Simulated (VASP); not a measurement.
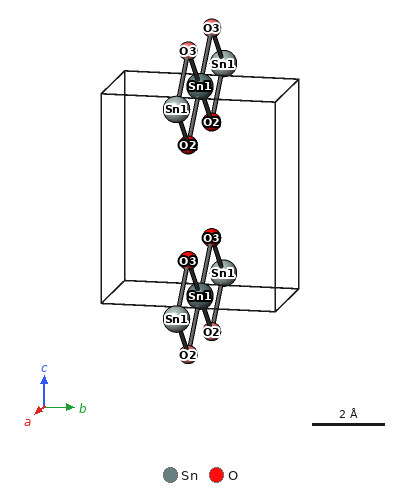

Figure 1. The starting structure (ball-and-stick view of the cell of the calculation, seen slightly off an axis; neighbours outside the cell are drawn fainter; atoms are numbered from 1 in the order of the input).

## Run report: SnO2, geometry relaxation (part 1 of 4)

SnO2 (Pmmm, 3 atoms in the cell), computed with Kohn-Sham DFT of a periodic cell, PBE, VASP PAW PBE potentials, recommended, no spin polarisation (VASP 6.6.1).

The structure was built on a prototype by a generator; it need not be a known phase. It belongs to a series of runs on one base structure; here: pressure_gpa = 5.

### INCAR
```
PREC = Accurate
ENCUT = 600
EDIFF = 1E-6
ISMEAR = -1
SIGMA = 0.05
LREAL = False
LASPH = True
NELM = 80
ALGO = Normal
ISIF = 3
LWAVE = False
LCHARG = False
GGA = PE
IBRION = 2
NSW = 60
EDIFFG = -0.01
PSTRESS = 50
```

### KPOINTS
```
regular mesh
0
Gamma
  9 6 5
```

### POSCAR
```
SnO2
1.0
    3.0232700000      0.0000000000      0.0000000000
    0.0000000000      4.9646800000      0.0000000000
    0.0000000000      0.0000000000      5.9769600000
Sn O
1 2
Direct
    0.5000000000      0.5000000000      0.0000000000
    0.0000000000      0.5000000000      0.7757200000
    0.0000000000      0.5000000000      0.2242800000
```

Run on 1 thread of Intel Xeon (Granite Rapids), 64 GiB of memory available, shared host.

Run as:
```bash
cat potpaw_PBE.64/Sn_d/POTCAR potpaw_PBE.64/O/POTCAR > POTCAR
mpirun -np 1 vasp_std > vasp.out
```

### OSZICAR
```
N       E                     dE             d eps       ncg     rms          rms(c)
DAV:   1     0.263369476004E+03    0.26337E+03   -0.14349E+04  2049   0.186E+03
DAV:   2     0.115221323288E+02   -0.25185E+03   -0.24534E+03  2624   0.437E+02
DAV:   3    -0.194356477586E+02   -0.30958E+02   -0.30370E+02  2197   0.158E+02
DAV:   4    -0.204946448414E+02   -0.10590E+01   -0.10582E+01  2541   0.342E+01
DAV:   5    -0.205179246717E+02   -0.23280E-01   -0.23277E-01  2453   0.490E+00    0.117E+01
DAV:   6    -0.163702475307E+02    0.41477E+01   -0.23431E+01  3204   0.763E+01    0.493E+00
DAV:   7    -0.162493126547E+02    0.12093E+00   -0.14380E+00  2165   0.114E+01    0.241E+00
DAV:   8    -0.161516169338E+02    0.97696E-01   -0.33027E-01  2562   0.611E+00    0.624E-01
DAV:   9    -0.161448700263E+02    0.67469E-02   -0.63875E-02  2831   0.275E+00    0.239E-01
DAV:  10    -0.161492145819E+02   -0.43446E-02   -0.80142E-03  2133   0.893E-01    0.983E-02
DAV:  11    -0.161489590241E+02    0.25556E-03   -0.25584E-03  3052   0.540E-01    0.602E-02
DAV:  12    -0.161489748027E+02   -0.15779E-04   -0.19925E-04  2185   0.194E-01    0.192E-02
DAV:  13    -0.161489757583E+02   -0.95556E-06   -0.34045E-05  2905   0.586E-02    0.331E-03
DAV:  14    -0.161489754746E+02    0.28370E-06   -0.24781E-06  1648   0.236E-02
   1 F= -.13349298E+02 E0= -.13349298E+02  d E =-.133493E+02
       N       E                     dE             d eps       ncg     rms          rms(c)
DAV:   1    -0.192047006024E+02   -0.30557E+01   -0.68975E+01  2615   0.139E+02    0.124E+01
DAV:   2    -0.163804897930E+02    0.28242E+01   -0.11286E+01  2592   0.414E+01    0.370E+00
DAV:   3    -0.159746307071E+02    0.40586E+00   -0.78892E-01  2530   0.339E+01    0.168E+00
DAV:   4    -0.158913360334E+02    0.83295E-01   -0.22310E-01  3133   0.130E+01    0.360E-01
DAV:   5    -0.158883051952E+02    0.30308E-02   -0.38691E-02  2089   0.217E+00    0.112E-01
DAV:   6    -0.158882070384E+02    0.98157E-04   -0.20402E-03  2717   0.735E-01    0.474E-02
DAV:   7    -0.158880913408E+02    0.11570E-03   -0.38461E-04  2600   0.211E-01    0.140E-02
DAV:   8    -0.158880501214E+02    0.41219E-04   -0.61875E-05  2296   0.571E-02    0.884E-03
DAV:   9    -0.158880390670E+02    0.11054E-04   -0.84522E-06  2168   0.287E-02    0.248E-03
DAV:  10    -0.158880386230E+02    0.44401E-06   -0.68470E-07  1897   0.928E-03
   2 F= -.13401219E+02 E0= -.13401218E+02  d E =-.519203E-01
       N       E                     dE             d eps       ncg     rms          rms(c)
DAV:   1    -0.165134078701E+02   -0.62537E+00   -0.11055E+01  2647   0.673E+01    0.456E+00
DAV:   2    -0.161250569556E+02    0.38835E+00   -0.14375E+00  2594   0.134E+01    0.141E+00
DAV:   3    -0.160593060438E+02    0.65751E-01   -0.11208E-01  2568   0.981E+00    0.649E-01
DAV:   4    -0.160443661330E+02    0.14940E-01   -0.41455E-02  3159   0.515E+00    0.103E-01
DAV:   5    -0.160435603660E+02    0.80577E-03   -0.68005E-03  2668   0.112E+00    0.479E-02
DAV:   6    -0.160434099348E+02    0.15043E-03   -0.27678E-04  2890   0.347E-01    0.278E-02
DAV:   7    -0.160433675632E+02    0.42372E-04   -0.70947E-05  2699   0.994E-02    0.561E-03
DAV:   8    -0.160433642723E+02    0.32909E-05   -0.10354E-05  3025   0.528E-02    0.421E-03
DAV:   9    -0.160433640450E+02    0.22734E-06   -0.12034E-06  1587   0.123E-02
   3 F= -.13439781E+02 E0= -.13439781E+02  d E =-.904831E-01
       N       E                     dE             d eps       ncg     rms          rms(c)
DAV:   1    -0.168859583227E+02   -0.84259E+00   -0.26341E+01  2491   0.672E+01    0.584E+00
DAV:   2    -0.161776254425E+02    0.70833E+00   -0.32448E+00  2503   0.161E+01    0.188E+00
DAV:   3    -0.160696648875E+02    0.10796E+00   -0.21207E-01  2634   0.133E+01    0.937E-01
DAV:   4    -0.160414527174E+02    0.28212E-01   -0.81392E-02  3010   0.643E+00    0.217E-01
DAV:   5    -0.160412532294E+02    0.19949E-03   -0.15079E-02  2067   0.149E+00    0.853E-02
DAV:   6    -0.160410394453E+02    0.21378E-03   -0.92696E-04  2668   0.447E-01    0.300E-02
DAV:   7    -0.160409672326E+02    0.72213E-04   -0.14993E-04  2394   0.131E-01    0.832E-03
DAV:   8    -0.160409514151E+02    0.15818E-04   -0.17519E-05  2541   0.491E-02    0.577E-03
DAV:   9    -0.160409493246E+02    0.20904E-05   -0.21507E-06  1749   0.144E-02    0.137E-03
DAV:  10    -0.160409492279E+02    0.96724E-07   -0.37992E-07  1701   0.705E-03
   4 F= -.13559804E+02 E0= -.13559804E+02  d E =-.120023E+00
       N       E                     dE             d eps       ncg     rms          rms(c)
DAV:   1    -0.248779606239E+02   -0.88370E+01   -0.25158E+02  2544   0.190E+02    0.204E+01
DAV:   2    -0.174735996578E+02    0.74044E+01   -0.50144E+01  2417   0.554E+01    0.679E+00
DAV:   3    -0.162743734727E+02    0.11992E+01   -0.42182E+00  3002   0.549E+01    0.345E+00
DAV:   4    -0.159977541863E+02    0.27662E+00   -0.91348E-01  3057   0.228E+01    0.104E+00
DAV:   5    -0.159900203602E+02    0.77338E-02   -0.23076E-01  2066   0.488E+00    0.425E-01
DAV:   6    -0.159875794945E+02    0.24409E-02   -0.27970E-02  2646   0.167E+00    0.139E-01
DAV:   7    -0.159870904160E+02    0.48908E-03   -0.13347E-03  2204   0.316E-01    0.630E-02
DAV:   8    -0.159869118168E+02    0.17860E-03   -0.82511E-04  2374   0.178E-01    0.288E-02
DAV:   9    -0.159868976735E+02    0.14143E-04   -0.21118E-05  2341   0.591E-02    0.161E-02
DAV:  10    -0.159868937181E+02    0.39555E-05   -0.16531E-05  2367   0.375E-02    0.238E-03
DAV:  11    -0.159868939192E+02   -0.20118E-06   -0.11193E-06  1540   0.116E-02
   5 F= -.13858316E+02 E0= -.13858313E+02  d E =-.418535E+00
       N       E                     dE             d eps       ncg     rms          rms(c)
DAV:   1    -0.607602428248E+02   -0.44773E+02   -0.11923E+03  2425   0.367E+02    0.472E+01
DAV:   2    -0.197945119369E+02    0.40966E+02   -0.20163E+02  2600   0.190E+02    0.146E+01
DAV:   3    -0.163382738478E+02    0.34562E+01   -0.15595E+01  2900   0.847E+01    0.777E+00
DAV:   4    -0.154369395203E+02    0.90133E+00   -0.31613E+00  3019   0.291E+01    0.267E+00
DAV:   5    -0.153832066099E+02    0.53733E-01   -0.46037E-01  3018   0.817E+00    0.587E-01
DAV:   6    -0.153837201952E+02   -0.51359E-03   -0.42603E-02  2526   0.314E+00    0.175E-01
DAV:   7    -0.153834265805E+02    0.29361E-03   -0.38719E-03  3066   0.126E+00    0.519E-02
DAV:   8    -0.153834296139E+02   -0.30334E-05   -0.55437E-04  3029   0.334E-01    0.229E-02
DAV:   9    -0.153834505114E+02   -0.20897E-04   -0.84459E-05  2673   0.121E-01    0.104E-02
DAV:  10    -0.153834509867E+02   -0.47529E-06   -0.48283E-06  2095   0.216E-02
   6 F= -.13894171E+02 E0= -.13891959E+02  d E =-.454389E+00
       N       E                     dE             d eps       ncg     rms          rms(c)
DAV:   1    -0.300648452619E+02   -0.14681E+02   -0.44718E+02  2572   0.365E+02    0.221E+01
DAV:   2    -0.185770134287E+02    0.11488E+02   -0.40009E+01  2475   0.681E+01    0.765E+00
DAV:   3    -0.162798650488E+02    0.22971E+01   -0.35777E+00  2631   0.370E+01    0.304E+00
DAV:   4    -0.158405870813E+02    0.43928E+00   -0.11308E+00  2973   0.246E+01    0.585E-01
DAV:   5    -0.158365604945E+02    0.40266E-02   -0.22202E-01  2694   0.668E+00    0.331E-01
DAV:   6    -0.158348774967E+02    0.16830E-02   -0.19794E-02  2869   0.183E+00    0.153E-01
DAV:   7    -0.158354612608E+02   -0.58376E-03   -0.38801E-03  2488   0.642E-01    0.726E-02
DAV:   8    -0.158354954826E+02   -0.34222E-04   -0.66865E-04  2445   0.451E-01    0.118E-02
DAV:   9    -0.158355176822E+02   -0.22200E-04   -0.60068E-05  2143   0.733E-02    0.100E-02
DAV:  10    -0.158355198392E+02   -0.21570E-05   -0.79755E-06  2183   0.453E-02    0.387E-03
DAV:  11    -0.158355199925E+02   -0.15329E-06   -0.24493E-06  1691   0.143E-02
   7 F= -.14012656E+02 E0= -.14012496E+02  d E =-.572875E+00
       N       E                     dE             d eps       ncg     rms          rms(c)
DAV:   1    -0.170133325047E+02   -0.11778E+01   -0.33346E+01  2537   0.761E+01    0.747E+00
DAV:   2    -0.159790497559E+02    0.10343E+01   -0.59746E+00  2236   0.189E+01    0.253E+00
DAV:   3    -0.157951430433E+02    0.18391E+00   -0.60556E-01  2703   0.188E+01    0.129E+00
DAV:   4    -0.157479499460E+02    0.47193E-01   -0.14592E-01  2936   0.940E+00    0.358E-01
DAV:   5    -0.157466218292E+02    0.13281E-02   -0.35948E-02  2361   0.224E+00    0.156E-01
DAV:   6    -0.157462436530E+02    0.37818E-03   -0.35923E-03  2717   0.655E-01    0.439E-02
DAV:   7    -0.157462373739E+02    0.62791E-05   -0.27674E-04  2524   0.175E-01    0.148E-02
DAV:   8    -0.157462400724E+02   -0.26984E-05   -0.25854E-05  2597   0.785E-02    0.470E-03
DAV:   9    -0.157462409443E+02   -0.87194E-06   -0.24794E-06  2097   0.155E-02
   8 F= -.14024042E+02 E0= -.14023542E+02  d E =-.584261E+00
       N       E                     dE             d eps       ncg     rms          rms(c)
DAV:   1    -0.163500597067E+02   -0.60382E+00   -0.22902E+01  2594   0.865E+01    0.511E+00
DAV:   2    -0.159669863633E+02    0.38307E+00   -0.16889E+00  2594   0.174E+01    0.232E+00
DAV:   3    -0.158068325308E+02    0.16015E+00   -0.22076E-01  2450   0.108E+01    0.857E-01
DAV:   4    -0.157896319673E+02    0.17201E-01   -0.74222E-02  2796   0.286E+00    0.209E-01
DAV:   5    -0.157881771340E+02    0.14548E-02   -0.67578E-03  2595   0.111E+00    0.914E-02
DAV:   6    -0.157880376360E+02    0.13950E-03   -0.32733E-04  2812   0.219E-01    0.385E-02
DAV:   7    -0.157880429418E+02   -0.53058E-05   -0.56523E-05  2211   0.108E-01    0.642E-03
DAV:   8    -0.157880438323E+02   -0.89043E-06   -0.54803E-06  2251   0.406E-02
   9 F= -.13977020E+02 E0= -.13976200E+02  d E =0.470221E-01
       N       E                     dE             d eps       ncg     rms          rms(c)
DAV:   1    -0.160281851434E+02   -0.24014E+00   -0.86298E+00  2595   0.464E+01    0.325E+00
DAV:   2    -0.158736125309E+02    0.15457E+00   -0.57874E-01  2603   0.115E+01    0.149E+00
DAV:   3    -0.158111182463E+02    0.62494E-01   -0.86980E-02  2488   0.813E+00    0.437E-01
DAV:   4    -0.158062019531E+02    0.49163E-02   -0.20240E-02  2947   0.167E+00    0.982E-02
DAV:   5    -0.158058894065E+02    0.31255E-03   -0.20622E-03  2588   0.670E-01    0.427E-02
DAV:   6    -0.158058882402E+02    0.11663E-05   -0.14204E-04  2768   0.116E-01    0.207E-02
DAV:   7    -0.158058885660E+02   -0.32574E-06   -0.16602E-05  2264   0.460E-02    0.319E-03
DAV:   8    -0.158058890449E+02   -0.47896E-06   -0.20471E-06  1839   0.178E-02
  10 F= -.14050958E+02 E0= -.14050293E+02  d E =-.269154E-01
       N       E                     dE             d eps       ncg     rms          rms(c)
DAV:   1    -0.158166395625E+02   -0.10751E-01   -0.18704E+00  2052   0.123E+01    0.677E-01
DAV:   2    -0.158129304552E+02    0.37091E-02   -0.42485E-02  2603   0.259E+00    0.379E-01
DAV:   3    -0.158105785269E+02    0.23519E-02   -0.27574E-03  3079   0.674E-01    0.160E-01
DAV:   4    -0.158100871487E+02    0.49138E-03   -0.84703E-04  2827   0.415E-01    0.213E-02
DAV:   5    -0.158100966371E+02   -0.94883E-05   -0.93661E-05  2110   0.814E-02    0.142E-02
DAV:   6    -0.158100981179E+02   -0.14808E-05   -0.48961E-06  2385   0.253E-02    0.408E-03
DAV:   7    -0.158100983144E+02   -0.19651E-06   -0.76637E-07  1264   0.116E-02
  11 F= -.14055918E+02 E0= -.14055195E+02  d E =-.496021E-02
       N       E                     dE             d eps       ncg     rms          rms(c)
DAV:   1    -0.158106025640E+02   -0.50445E-03   -0.49913E-02  2054   0.202E+00    0.111E-01
DAV:   2    -0.158105053416E+02    0.97222E-04   -0.11706E-03  2637   0.437E-01    0.621E-02
DAV:   3    -0.158104424014E+02    0.62940E-04   -0.82564E-05  3077   0.114E-01    0.277E-02
DAV:   4    -0.158104271422E+02    0.15259E-04   -0.24820E-05  2794   0.728E-02    0.374E-03
DAV:   5    -0.158104272314E+02   -0.89246E-07   -0.29911E-06  1847   0.145E-02
  12 F= -.14056115E+02 E0= -.14055401E+02  d E =-.515706E-02
       N       E                     dE             d eps       ncg     rms          rms(c)
DAV:   1    -0.158121422296E+02   -0.17151E-02   -0.23785E-01  2041   0.418E+00    0.232E-01
DAV:   2    -0.158115591094E+02    0.58312E-03   -0.61902E-03  2137   0.788E-01    0.128E-01
DAV:   3    -0.158111707698E+02    0.38834E-03   -0.41756E-04  2773   0.219E-01    0.483E-02
DAV:   4    -0.158111186579E+02    0.52112E-04   -0.13383E-04  3045   0.123E-01    0.105E-02
DAV:   5    -0.158111190517E+02   -0.39378E-06   -0.14876E-05  2143   0.417E-02    0.501E-03
DAV:   6    -0.158111188311E+02    0.22056E-06   -0.11773E-06  1479   0.127E-02
  13 F= -.14057160E+02 E0= -.14056462E+02  d E =-.104528E-02
       N       E                     dE             d eps       ncg     rms          rms(c)
DAV:   1    -0.158138351142E+02   -0.27161E-02   -0.61989E-01  2041   0.674E+00    0.375E-01
DAV:   2    -0.158123063784E+02    0.15287E-02   -0.16154E-02  2137   0.127E+00    0.207E-01
DAV:   3    -0.158113029004E+02    0.10035E-02   -0.10607E-03  2799   0.351E-01    0.791E-02
DAV:   4    -0.158111613350E+02    0.14157E-03   -0.35512E-04  3058   0.199E-01    0.168E-02
DAV:   5    -0.158111629621E+02   -0.16271E-05   -0.41762E-05  2139   0.702E-02    0.797E-03
DAV:   6    -0.158111624965E+02    0.46559E-06   -0.34154E-06  2108   0.211E-02
  14 F= -.14057806E+02 E0= -.14057154E+02  d E =-.169147E-02
       N       E                     dE             d eps       ncg     rms          rms(c)
DAV:   1    -0.158149681622E+02   -0.38052E-02   -0.51256E-02  2182   0.293E+00    0.166E-01
DAV:   2    -0.158144728906E+02    0.49527E-03   -0.19602E-03  2959   0.703E-01    0.936E-02
DAV:   3    -0.158141920804E+02    0.28081E-03   -0.54064E-04  2541   0.472E-01    0.138E-02
DAV:   4    -0.158141878054E+02    0.42751E-05   -0.46642E-05  2531   0.772E-02    0.598E-03
DAV:   5    -0.158141855553E+02    0.22501E-05   -0.30637E-06  2487   0.324E-02    0.219E-03
DAV:   6    -0.158141853028E+02    0.25242E-06   -0.38774E-07  1085   0.634E-03
  15 F= -.14058265E+02 E0= -.14057627E+02  d E =-.458781E-03
       N       E                     dE             d eps       ncg     rms          rms(c)
DAV:   1    -0.158230117839E+02   -0.88262E-02   -0.21206E-01  2176   0.594E+00    0.338E-01
DAV:   2    -0.158209640688E+02    0.20477E-02   -0.80308E-03  2969   0.142E+00    0.191E-01
DAV:   3    -0.158198090282E+02    0.11550E-02   -0.22438E-03  2550   0.951E-01    0.284E-02
DAV:   4    -0.158197955092E+02    0.13519E-04   -0.19124E-04  2531   0.154E-01    0.122E-02
DAV:   5    -0.158197888917E+02    0.66175E-05   -0.12300E-05  2664   0.658E-02    0.459E-03
DAV:   6    -0.158197884690E+02    0.42272E-06   -0.16836E-06  1467   0.134E-02
  16 F= -.14058667E+02 E0= -.14058061E+02  d E =-.860466E-03
       N       E                     dE             d eps       ncg     rms          rms(c)
DAV:   1    -0.158203008537E+02   -0.51196E-03   -0.18152E-03  2174   0.544E-01    0.315E-02
DAV:   2    -0.158202835302E+02    0.17324E-04   -0.68053E-05  2950   0.130E-01    0.177E-02
DAV:   3    -0.158202732776E+02    0.10253E-04   -0.19405E-05  2536   0.892E-02    0.257E-03
DAV:   4    -0.158202727537E+02    0.52384E-06   -0.15198E-06  1382   0.152E-02
  17 F= -.14058669E+02 E0= -.14058067E+02  d E =-.862736E-03
       N       E                     dE             d eps       ncg     rms          rms(c)
DAV:   1    -0.158201109268E+02    0.16235E-03   -0.21385E-04  2182   0.187E-01    0.108E-02
DAV:   2    -0.158201086026E+02    0.23242E-05   -0.80066E-06  2748   0.456E-02    0.609E-03
DAV:   3    -0.158201075228E+02    0.10798E-05   -0.20908E-06  1611   0.307E-02    0.878E-04
DAV:   4    -0.158201076642E+02   -0.14144E-06   -0.27871E-07  1029   0.587E-03
  18 F= -.14058669E+02 E0= -.14058065E+02  d E =-.862352E-03
       N       E                     dE             d eps       ncg     rms          rms(c)
DAV:   1    -0.158203009899E+02   -0.19347E-03   -0.19179E-03  2048   0.405E-01    0.220E-02
DAV:   2    -0.158202966606E+02    0.43293E-05   -0.41183E-05  2549   0.673E-02    0.115E-02
DAV:   3    -0.158202939390E+02    0.27217E-05   -0.25738E-06  1980   0.302E-02    0.498E-03
DAV:   4    -0.158202932520E+02    0.68700E-06   -0.10054E-06  1099   0.131E-02
  19 F= -.14058701E+02 E0= -.14058094E+02  d E =-.327710E-04
       N       E                     dE             d eps       ncg     rms          rms(c)
DAV:   1    -0.158207698167E+02   -0.47588E-03   -0.12659E-02  2047   0.104E+00    0.562E-02
DAV:   2    -0.158207416946E+02    0.28122E-04   -0.27164E-04  2552   0.173E-01    0.296E-02
DAV:   3    -0.158207236326E+02    0.18062E-04   -0.17300E-05  2505   0.763E-02    0.127E-02
DAV:   4    -0.158207199139E+02    0.37187E-05   -0.75638E-06  2837   0.322E-02    0.173E-03
DAV:   5    -0.158207198327E+02    0.81222E-07   -0.44587E-07  1050   0.855E-03
  20 F= -.14058735E+02 E0= -.14058119E+02  d E =-.668459E-04
```
